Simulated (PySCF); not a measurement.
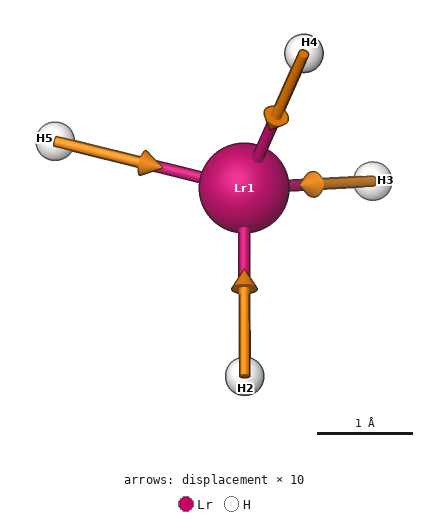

This is a relaxation of LrH₄ (charge −1). The starting structure is drawn; orange arrows show the displacements, magnified 10 times. The two geometries are superimposed by the best rigid fit.

A ball-and-stick model, seen at a tilt.

Level of theory: PySCF 2.14.0, RKS PBE0, Lr Stuttgart RSC 1997 with ECP60, H def2-SVP; non-relativistic Hamiltonian with scalar-relativistic core potentials; density fitting.

Input
```
mol = gto.M(atom='''
Lr    -0.00000     0.00000     0.00000
H      1.24360     1.24360     1.24360
H     -1.24360    -1.24360     1.24360
H      1.24360    -1.24360    -1.24360
H     -1.24360     1.24360    -1.24360''',
    basis={'Lr': 'Stuttgart RSC 1997', 'H': 'def2-SVP'},
    ecp={'Lr': 'Stuttgart RSC 1997'},
    charge=-1, spin=0)
mf = dft.RKS(mol, xc='PBE0')
mf.grids.atom_grid = (50, 194)  # f atoms: at least (60, 302), unpruned
mf = mf.density_fit()  # Lr AutoAux, H def2-universal-JKFIT
mf.conv_tol = 1e-08; mf.max_cycle = 55
mf.kernel(dm0)
# quasi-Newton relaxation in Cartesian coordinates to a largest gradient under 0.00045 Eh/bohr, steps kept in the point group
```

Command:
```bash
OMP_NUM_THREADS=2 python run.py
```

Question: Atoms of which element are displaced furthest, and by how much?

Answer: Hydrogen: up to 0.12 Å, against 0.00 Å for lawrencium.

Question: Describe the change and its energy.

Answer: After 3 geometry steps the energy has fallen by 4.58 kcal/mol. The largest force component goes from 0.43 to 0.0033 eV/Å. The largest moves after the best rigid fit, 0.12 Å, are those of H2, H3, H4 and H5. Lr stays in place. Among the contacts that change: Lr1–H2 2.154 → 2.030 Å.

Limits of the set-up: the basis has no diffuse functions, which an anion needs.

Time and hardware: the PySCF run behind this (5 atoms in its input) took 17 s of wall time on 2 threads of Arm Neoverse V1. The host was shared with other jobs.
